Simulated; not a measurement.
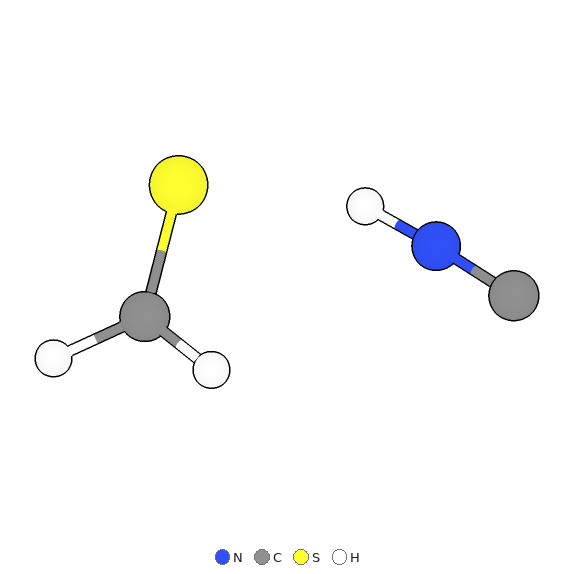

The picture comes from a calculation with the program.

Describe the molecule.

The species is C2H3NS. Judged by distances it falls into 2 fragments: CHN, CH2S. The point group is Cs. All atoms lie on one plane. Coordination: 1 N linear; 1 C trigonal planar.

Time and hardware: the run behind this (7 atoms in its input) took 78 s on 2 threads of Arm Neoverse V2. The host was shared, so the time is rough. The program was a development build.
